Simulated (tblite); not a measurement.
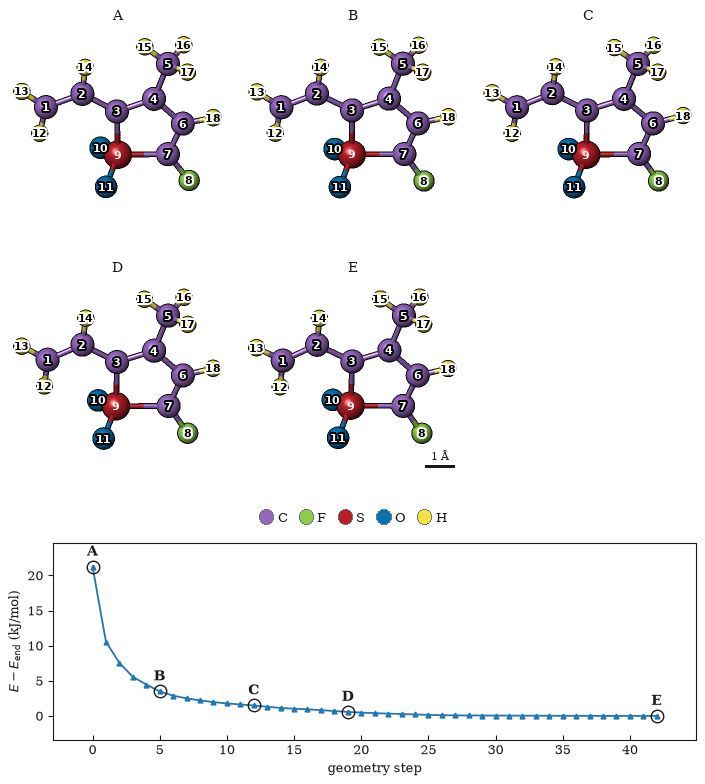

Frames of a relaxation of C7H7FO2S, marked on the history of the run. A ball-and-stick model, seen from a free direction.

Theory: tblite, GFN2-xTB geometry optimisation, gas phase. 

Q: Describe the path.

A: The largest move after the best rigid fit is that of H12, 0.21 Å. Largest moves by element: H 0.21 Å, O 0.11 Å, S 0.09 Å, C 0.09 Å, F 0.08 Å. Near-neighbour distances that change, for instance: C7–S9 1.739 → 1.828 Å, C3–S9 1.772 → 1.809 Å, C1–C2 1.356 → 1.332 Å, C3–C4 1.368 → 1.345 Å. Bond angles that change, for instance: C2–C3–S9 124.3° → 119.4°, C2–C3–C4 127.0° → 131.7°, C6–C7–F8 123.7° → 128.0°. Over 42 geometry steps the energy falls by 21.3 kJ/mol. From step 0 to 5: O atoms move most (0.06 Å), energy −17.8 kJ/mol. From step 5 to 12: H12 moves most (0.07 Å), energy −2.00 kJ/mol. From step 12 to 19: H12 moves most (0.08 Å), energy −0.92 kJ/mol. From step 19 to 42: H13 moves most (0.06 Å), energy −0.57 kJ/mol.
